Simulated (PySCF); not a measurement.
## Run report: CH2GeN, saddle-point search

System: CH2GeN, multiplicity 2.
Method: HF/6-31G*, UHF, dispersion D4, sfX2C (PySCF 2.14.0).

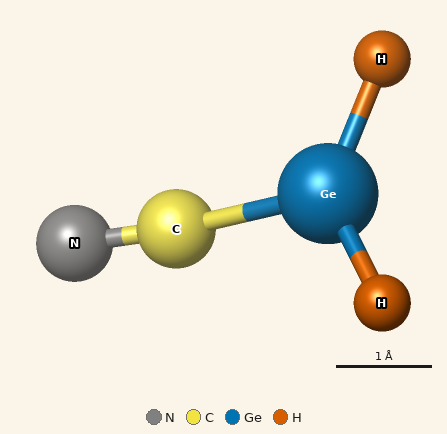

*The structure as given in the input (ball-and-stick view, seen at an oblique angle). Sticks mark near contacts.*

## Input (input.py)
```python
from pyscf import gto
from pyscf.geomopt.geometric_solver import kernel as optimise

molecule = gto.M(
    atom=[
    ('N', (1.874995, -1.145276, 0.869558)),
    ('C', (1.122695, -0.651876, 0.146758)),
    ('Ge', (-0.315900, 0.241400, -0.740100)),
    ('H', (-1.498034, -0.631888, -1.178555)),
    ('H', (-0.165017, 1.754917, -0.937366)),
],
    verbose=3,
    max_memory=1860,
    basis='6-31g*',
    spin=1,
)

mf = molecule.UHF()
mf = mf.x2c()
mf.max_cycle = 100
mf.disp = 'd4'
mf = mf.newton()
converged, mol_eq = optimise(mf, maxsteps=60, transition=True, hessian=True)
print('converged:', converged)
print(mol_eq.tostring())

mf.reset(mol_eq)
molecule = mol_eq
mf.kernel()
energy = mf.e_tot
print('E = %.10f Eh' % energy)
```

Run on 1 thread of Arm Neoverse V2, 24 GiB of memory available, shared host.

Run as:
```bash
OMP_NUM_THREADS=1 python input.py
```

## Log
```
WARN: HOMO -0.0971254669456285 >= LUMO -0.0971254669456285

converged SCF energy = -2185.68874896027  <S^2> = 0.87151222  2S+1 = 2.1180295

WARN: DFTD4 does not support analytical Hessian, using finite difference.

WARN: Mole.unit (angstrom) is changed to Bohr

#|     Arguments passed to driver run_optimizer():      |#
customengine              <pyscf.geomopt.geometric_solver.PySCFEngine object>
maxiter                   60
transition                True
----------------------------------------------------------
 Transition state optimization requested.
Custom engine selected.
Requested bond order-based connectivity but it is not available in the current engine
Bonds will be generated from interatomic distances less than 1.20 times sum of covalent radii
15 internal coordinates being used (instead of 15 Cartesians)
Internal coordinate system (atoms numbered from 1):
Distance 1-2
Distance 2-3
Distance 3-4
Distance 3-5
Angle 2-3-5
Angle 4-3-5
LinearAngleX 1-2-3
LinearAngleY 1-2-3
Out-of-Plane 3-2-4-5
Translation-X 1-5
Translation-Y 1-5
Translation-Z 1-5
Rotation-A 1-5
Rotation-B 1-5
Rotation-C 1-5
<class 'geometric.internal.Distance'> : 4
<class 'geometric.internal.Angle'> : 2
<class 'geometric.internal.LinearAngle'> : 2
<class 'geometric.internal.OutOfPlane'> : 1
<class 'geometric.internal.TranslationX'> : 1
<class 'geometric.internal.TranslationY'> : 1
<class 'geometric.internal.TranslationZ'> : 1
<class 'geometric.internal.RotationA'> : 1
<class 'geometric.internal.RotationB'> : 1
<class 'geometric.internal.RotationC'> : 1
> ===== Optimization Info: ====
> Job type: Transition state optimization
> Maximum number of optimization cycles: 60
> Initial / maximum trust radius (Angstrom): 0.010 / 0.030
> Convergence Criteria:
> Will converge when all 5 criteria are reached:
>  |Delta-E| < 1.00e-06
>  RMS-Grad  < 3.00e-04
>  Max-Grad  < 4.50e-04
>  RMS-Disp  < 1.20e-03
>  Max-Disp  < 1.80e-03
> === End Optimization Info ===

Geometry optimization cycle 1
Cartesian coordinates (Angstrom)
 Atom        New coordinates             dX        dY        dZ
   N   1.874995  -1.145276   0.869558    0.000000  0.000000  0.000000
   C   1.122695  -0.651876   0.146758    0.000000  0.000000 -0.000000
  Ge  -0.315900   0.241400  -0.740100    0.000000  0.000000  0.000000
   H  -1.498034  -0.631888  -1.178555    0.000000  0.000000  0.000000
   H  -0.165017   1.754917  -0.937366    0.000000 -0.000000  0.000000

WARN: Mole.unit (angstrom) is changed to Bohr

converged SCF energy = -2185.68874896093  <S^2> = 0.87147865  2S+1 = 2.1179978
--------------- SecondOrdersfX2C1eUHF_Scanner gradients ---------------
         x                y                z
0 N     0.0084363873    -0.0063093086     0.0157707168
1 C     0.0029511595    -0.0004715442    -0.0116674333
2 Ge    -0.0027603961     0.0017226275    -0.0018264625
3 H    -0.0093261805    -0.0064559598    -0.0020437259
4 H     0.0006990298     0.0115141851    -0.0002330952
----------------------------------------------
cycle 1: E = -2185.68874896  dE = -2185.69  norm(grad) = 0.0280113
>> Using Hessian data provided via params...
>> Initial Cartesian Hessian Eigenvalues
Hessian Eigenvalues:  -1.020e-01 -5.704e-07  7.449e-08  2.947e-07  2.436e-03  2.788e-03  3.943e-03
 2.073e-02  4.389e-02  5.801e-02  9.311e-02  1.544e-01    .....    3.857e-01  5.006e-01  2.183e+00

== Summary of harmonic free energy analysis ==
Note: Rotational symmetry is set to 1 regardless of true symmetry
1 Imaginary Frequencies (cm^-1): 739.269i
Note: Free energy does not include contribution from imaginary mode(s)

Free energy contributions calculated at @ 300.00 K:
Zero-point vibrational energy:                                   13.3815 kcal/mol
H   (Trans + Rot + Vib = Tot):   1.4904 +   0.8942 +   0.6957 =   3.0803 kcal/mol
S   (Trans + Rot + Vib = Tot):  39.7946 +  22.7495 +   3.3861 =  65.9302 cal/mol/K
TS  (Trans + Rot + Vib = Tot):  11.9384 +   6.8248 +   1.0158 =  19.7791 kcal/mol

Ground State Electronic Energy    : E0                        = -2185.68874896 au (  -1371540.3973 kcal/mol)
Free Energy Correction (Harmonic) : ZPVE + [H-TS]_T,R,V       =    -0.00528635 au (        -3.3172 kcal/mol)
Gibbs Free Energy (Harmonic)      : E0 + ZPVE + [H-TS]_T,R,V  = -2185.69403531 au (  -1371543.7146 kcal/mol)

Step    0 : Gradient = 1.253e-02/1.897e-02 (rms/max) Energy = -2185.6887489609
Hessian Eigenvalues:  -2.374e-01 -4.319e-05 -3.815e-06  5.558e-07  1.052e-06  1.941e-06  8.630e-06
 5.494e-02  6.584e-02  7.770e-02  1.810e-01  1.840e-01    .....    1.906e-01  2.819e-01  1.086e+00

Geometry optimization cycle 2
Cartesian coordinates (Angstrom)
 Atom        New coordinates             dX        dY        dZ
   N   1.870979  -1.141999   0.861315   -0.004016  0.003277 -0.008243
   C   1.114845  -0.647876   0.151743   -0.007850  0.004000  0.004985
  Ge  -0.310343   0.238657  -0.745929    0.005557 -0.002743 -0.005829
   H  -1.491890  -0.628300  -1.173577    0.006144  0.003588  0.004978
   H  -0.164852   1.746795  -0.933256    0.000165 -0.008122  0.004110
converged SCF energy = -2185.68952054819  <S^2> = 0.857975  2S+1 = 2.1052078
--------------- SecondOrdersfX2C1eUHF_Scanner gradients ---------------
         x                y                z
0 N     0.0010686676    -0.0014444955     0.0083053964
1 C     0.0079999319    -0.0038236263    -0.0060598559
2 Ge    -0.0028221993     0.0014891898     0.0003348297
3 H    -0.0070633960    -0.0051533316    -0.0020053795
4 H     0.0008169959     0.0089322636    -0.0005749907
----------------------------------------------
cycle 2: E = -2185.68952055  dE = -0.000771587  norm(grad) = 0.0189499
Step    1 : Displace = 9.252e-03/1.012e-02 (rms/max) Trust = 1.000e-02 (=) Grad = 8.475e-03/1.074e-02 (rms/max) E (change) = -2185.6895205482 (-7.716e-04) Quality = 0.996
Hessian Eigenvalues:  -2.369e-01 -4.318e-05 -3.814e-06  5.562e-07  1.052e-06  1.943e-06  8.630e-06
 5.493e-02  6.567e-02  7.769e-02  1.809e-01  1.842e-01    .....    1.912e-01  2.819e-01  1.097e+00

Geometry optimization cycle 3
Cartesian coordinates (Angstrom)
 Atom        New coordinates             dX        dY        dZ
   N   1.872584  -1.141090   0.847367    0.001605  0.000909 -0.013948
   C   1.100655  -0.641017   0.163117   -0.014190  0.006859  0.011374
  Ge  -0.309357   0.237461  -0.742827    0.000986 -0.001196  0.003102
   H  -1.481838  -0.623157  -1.173251    0.010053  0.005143  0.000326
   H  -0.163306   1.735080  -0.934110    0.001546 -0.011715 -0.000854
converged SCF energy = -2185.69035551575  <S^2> = 0.85286578  2S+1 = 2.1003483
--------------- SecondOrdersfX2C1eUHF_Scanner gradients ---------------
         x                y                z
0 N    -0.0018088985     0.0005623491     0.0043153179
1 C     0.0074742378    -0.0037280642    -0.0036971061
2 Ge    -0.0021355088     0.0010059238     0.0009020418
3 H    -0.0041494037    -0.0031403131    -0.0012007047
4 H     0.0006195732     0.0053001044    -0.0003195489
----------------------------------------------
cycle 3: E = -2185.69035552  dE = -0.000834968  norm(grad) = 0.0130048
Step    2 : Displace = 1.308e-02/1.943e-02 (rms/max) Trust = 1.414e-02 (+) Grad = 5.816e-03/9.134e-03 (rms/max) E (change) = -2185.6903555157 (-8.350e-04) Quality = 0.992
Hessian Eigenvalues:  -2.359e-01 -4.317e-05 -3.806e-06  5.645e-07  1.055e-06  1.983e-06  8.631e-06
 5.494e-02  6.639e-02  7.769e-02  1.810e-01  1.851e-01    .....    1.966e-01  2.820e-01  1.098e+00

Geometry optimization cycle 4
Cartesian coordinates (Angstrom)
 Atom        New coordinates             dX        dY        dZ
   N   1.881137  -1.143536   0.826702    0.008553 -0.002446 -0.020665
   C   1.080644  -0.632167   0.185662   -0.020012  0.008850  0.022545
  Ge  -0.310498   0.237228  -0.735644   -0.001141 -0.000233  0.007183
   H  -1.470957  -0.617670  -1.177042    0.010881  0.005488 -0.003791
   H  -0.161588   1.723422  -0.939381    0.001718 -0.011658 -0.005271
converged SCF energy = -2185.69103394913  <S^2> = 0.85187849  2S+1 = 2.099408
--------------- SecondOrdersfX2C1eUHF_Scanner gradients ---------------
         x                y                z
0 N    -0.0014233152     0.0005576008     0.0022629948
1 C     0.0035536245    -0.0016303495    -0.0027213199
2 Ge    -0.0011274549     0.0004434571     0.0008200049
3 H    -0.0013072654    -0.0010678819    -0.0003383822
4 H     0.0003044111     0.0016971735    -0.0000232975
----------------------------------------------
cycle 4: E = -2185.69103395  dE = -0.000678433  norm(grad) = 0.00618283
Step    3 : Displace = 1.937e-02/3.143e-02 (rms/max) Trust = 2.000e-02 (+) Grad = 2.765e-03/4.764e-03 (rms/max) E (change) = -2185.6910339491 (-6.784e-04) Quality = 0.987
Hessian Eigenvalues:  -2.359e-01 -4.305e-05 -3.752e-06  6.052e-07  1.068e-06  2.232e-06  8.635e-06
 5.494e-02  6.795e-02  7.772e-02  1.810e-01  1.852e-01    .....    2.011e-01  2.820e-01  1.099e+00

Geometry optimization cycle 5
Cartesian coordinates (Angstrom)
 Atom        New coordinates             dX        dY        dZ
   N   1.893331  -1.149226   0.803509    0.012194 -0.005690 -0.023193
   C   1.055952  -0.622762   0.225576   -0.024692  0.009405  0.039914
  Ge  -0.312580   0.238320  -0.726381   -0.002083  0.001092  0.009263
   H  -1.460706  -0.615475  -1.188325    0.010251  0.002194 -0.011283
   H  -0.157149   1.716331  -0.953998    0.004439 -0.007091 -0.014617
converged SCF energy = -2185.69130423013  <S^2> = 0.85110509  2S+1 = 2.0986711
--------------- SecondOrdersfX2C1eUHF_Scanner gradients ---------------
         x                y                z
0 N    -0.0006083044     0.0003953395    -0.0005403948
1 C     0.0005100955    -0.0003494388     0.0005184834
2 Ge     0.0001508328    -0.0000759260     0.0001438343
3 H    -0.0000692776    -0.0000688353    -0.0000671620
4 H     0.0000166537     0.0000988606    -0.0000547609
----------------------------------------------
cycle 5: E = -2185.69130423  dE = -0.000270281  norm(grad) = 0.0012433
Step    4 : Displace = 2.662e-02/4.478e-02 (rms/max) Trust = 2.828e-02 (+) Grad = 5.560e-04/9.046e-04 (rms/max) E (change) = -2185.6913042301 (-2.703e-04) Quality = 0.960
Hessian Eigenvalues:  -2.358e-01 -5.182e-05 -7.715e-06 -2.133e-06  8.044e-07  1.159e-06  8.623e-06
 5.494e-02  7.149e-02  7.777e-02  1.810e-01  1.851e-01    .....    2.009e-01  2.821e-01  1.101e+00

Geometry optimization cycle 6
Cartesian coordinates (Angstrom)
 Atom        New coordinates             dX        dY        dZ
   N   1.897078  -1.151729   0.796185    0.003747 -0.002503 -0.007324
   C   1.058698  -0.624309   0.219727    0.002747 -0.001546 -0.005849
  Ge  -0.314186   0.239269  -0.724065   -0.001605  0.000949  0.002316
   H  -1.465823  -0.612502  -1.179837   -0.005117  0.002974  0.008488
   H  -0.157421   1.716761  -0.951994   -0.000272  0.000430  0.002003
converged SCF energy = -2185.69130499037  <S^2> = 0.85200245  2S+1 = 2.0995261
--------------- SecondOrdersfX2C1eUHF_Scanner gradients ---------------
         x                y                z
0 N     0.0000595825    -0.0000386806     0.0000463045
1 C    -0.0000519062     0.0000326781    -0.0000463147
2 Ge    -0.0000226844     0.0000153660    -0.0000024180
3 H     0.0000180596     0.0000121459     0.0000032086
4 H    -0.0000030514    -0.0000215095    -0.0000007804
----------------------------------------------
cycle 6: E = -2185.69130499  dE = -7.60241e-07  norm(grad) = 0.000121699
```

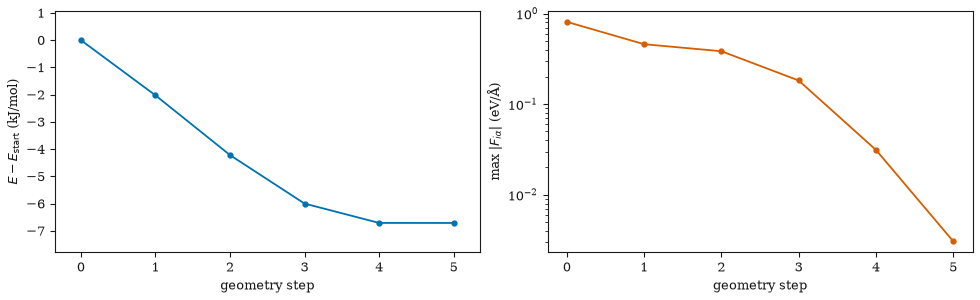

*Progress of the saddle-point search, step by step (steps are counted from 0).*

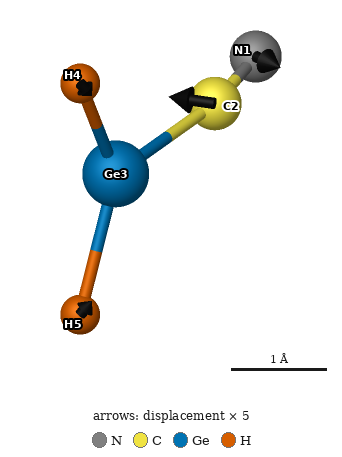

*The starting structure with the displacements as black arrows, magnified 5 times (ball-and-stick view, seen at an oblique angle). The two geometries are laid on each other by the best rigid fit.*

The largest move after the best rigid fit is that of C2, 0.10 Å. By element the largest moves are C 0.10 Å, N 0.07 Å, H 0.04 Å, Ge 0.02 Å. Among the contacts that change: C2–Ge3 1.912 → 1.877 Å, Ge3–H4 1.534 → 1.503 Å, N1–C2 1.154 → 1.146 Å. Among the angles that change: N1–C2–Ge3 168.8° → 180.0°. After 5 geometry steps the energy has fallen by 6.71 kJ/mol. Largest force component: 0.81 eV/Å at the start, 0.0031 eV/Å at the end. (Atoms are counted from 1 in the order of the input.)

```
Step    5 : Displace = 9.810e-04/1.710e-03 (rms/max) Trust = 3.000e-02 (+) Grad = 5.443e-05/8.480e-05 (rms/max) E (change) = -2185.6913049904 (-7.602e-07) Quality = 0.908
Hessian Eigenvalues:  -2.358e-01 -5.182e-05 -7.715e-06 -2.133e-06  8.044e-07  1.159e-06  8.623e-06
 5.494e-02  7.149e-02  7.777e-02  1.810e-01  1.851e-01    .....    2.009e-01  2.821e-01  1.101e+00
Converged! =D

converged: True
N           1.89707818       -1.15172930        0.79618522
C           1.05869817       -0.62430851        0.21972673
Ge         -0.31418563        0.23926926       -0.72406488
H          -1.46582285       -0.61250157       -1.17983718
H          -0.15742124        1.71676088       -0.95199443

WARN: HOMO -0.100016626924793 >= LUMO -0.100016626924793

converged SCF energy = -2185.69130499048  <S^2> = 0.85200832  2S+1 = 2.0995317
E = -2185.6913049905 Eh
```

## Trajectory as extended XYZ (Å, eV, eV/Å), 6 frames, from step=0 to step=5
```
5
Properties=species:S:1:pos:R:3:forces:R:3 step=0 energy=-59475.62076
N     1.8750   -1.1453    0.8696   -0.4338   0.3244  -0.8110
C     1.1227   -0.6519    0.1468   -0.1518   0.0242   0.6000
Ge   -0.3159    0.2414   -0.7401    0.1419  -0.0886   0.0939
H    -1.4980   -0.6319   -1.1786    0.4796   0.3320   0.1051
H    -0.1650    1.7549   -0.9374   -0.0359  -0.5921   0.0120
5
Properties=species:S:1:pos:R:3:forces:R:3 step=1 energy=-59475.64176
N     1.8710   -1.1420    0.8613   -0.0550   0.0743  -0.4271
C     1.1148   -0.6479    0.1517   -0.4114   0.1966   0.3116
Ge   -0.3103    0.2387   -0.7459    0.1451  -0.0766  -0.0172
H    -1.4919   -0.6283   -1.1736    0.3632   0.2650   0.1031
H    -0.1649    1.7468   -0.9333   -0.0420  -0.4593   0.0296
5
Properties=species:S:1:pos:R:3:forces:R:3 step=2 energy=-59475.66448
N     1.8726   -1.1411    0.8474    0.0930  -0.0289  -0.2219
C     1.1007   -0.6410    0.1631   -0.3843   0.1917   0.1901
Ge   -0.3094    0.2375   -0.7428    0.1098  -0.0517  -0.0464
H    -1.4818   -0.6232   -1.1733    0.2134   0.1615   0.0617
H    -0.1633    1.7351   -0.9341   -0.0319  -0.2725   0.0164
5
Properties=species:S:1:pos:R:3:forces:R:3 step=3 energy=-59475.68294
N     1.8811   -1.1435    0.8267    0.0732  -0.0287  -0.1164
C     1.0806   -0.6322    0.1857   -0.1827   0.0838   0.1399
Ge   -0.3105    0.2372   -0.7356    0.0580  -0.0228  -0.0422
H    -1.4710   -0.6177   -1.1770    0.0672   0.0549   0.0174
H    -0.1616    1.7234   -0.9394   -0.0157  -0.0873   0.0012
5
Properties=species:S:1:pos:R:3:forces:R:3 step=4 energy=-59475.69029
N     1.8933   -1.1492    0.8035    0.0313  -0.0203   0.0278
C     1.0560   -0.6228    0.2256   -0.0262   0.0180  -0.0267
Ge   -0.3126    0.2383   -0.7264   -0.0078   0.0039  -0.0074
H    -1.4607   -0.6155   -1.1883    0.0036   0.0035   0.0035
H    -0.1571    1.7163   -0.9540   -0.0009  -0.0051   0.0028
5
Properties=species:S:1:pos:R:3:forces:R:3 step=5 energy=-59475.69031
N     1.8971   -1.1517    0.7962   -0.0031   0.0020  -0.0024
C     1.0587   -0.6243    0.2197    0.0027  -0.0017   0.0024
Ge   -0.3142    0.2393   -0.7241    0.0012  -0.0008   0.0001
H    -1.4658   -0.6125   -1.1798   -0.0009  -0.0006  -0.0002
H    -0.1574    1.7168   -0.9520    0.0002   0.0011   0.0000
```

## Results in brief

- outcome: converged
- total energy: −2185.691305 hartree
- dispersion energy: −0.010588 hartree
- basis functions: 64
- ⟨S²⟩: 0.852
- dipole moment: 4.02 D
- wall time: 80 s
- peak memory: 0.25 GiB

Also noted for this run: spin contamination. ⟨S²⟩ is 0.85 against 0.75 for a pure state: the solution is spin-contaminated.
